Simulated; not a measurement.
```sh
dft run in.yaml --threads 2 --pin off --events-out ev --progress --plain --max-ram 4352MiB
```

```yaml
crystal:
  periodic: [false, false, false]
  atoms:
    - {symbol: B, position_ang: [0.402297, -2.209784, 0.506084]}
    - {symbol: Ga, position_ang: [0.903348, -0.004679, 0.410544]}
    - {symbol: S, position_ang: [-0.955580, 1.190347, -1.095231]}
    - {symbol: H, position_ang: [0.577232, -2.020297, -0.679466]}
    - {symbol: H, position_ang: [-0.563887, -1.675036, 1.013037]}
    - {symbol: H, position_ang: [1.142757, -2.877656, 1.147078]}
    - {symbol: H, position_ang: [-1.938694, 1.176642, -0.172530]}
    - {symbol: H, position_ang: [-0.603802, 2.461624, -0.817418]}
basis:
  gaussian: {orbitals: def2-TZVPP}
total_charge: 1
hamiltonian: {xc: {name: wB97M-V}}
```

Work out the structure from the coordinates.

Formula BGaH5S(+). The point group is C1. Coordination, clear cases only: 1 Ga bent; 1 S trigonal pyramidal.

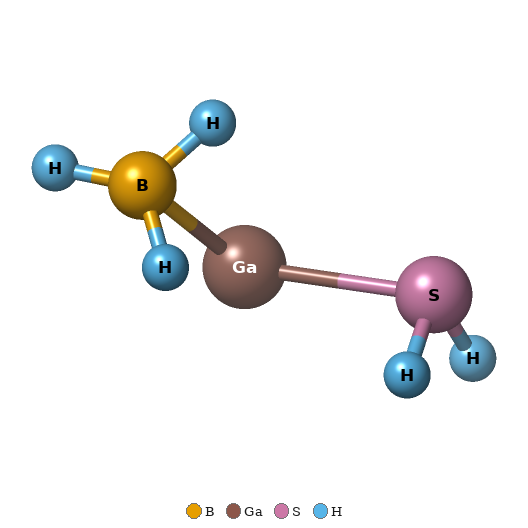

The wB97M-V/def2-TZVPP run behind this (8 atoms in its input) took 4.3 s of wall time on 2 threads of Intel Xeon 6975P-C. The host was shared, so the time is rough. The program was a development build.
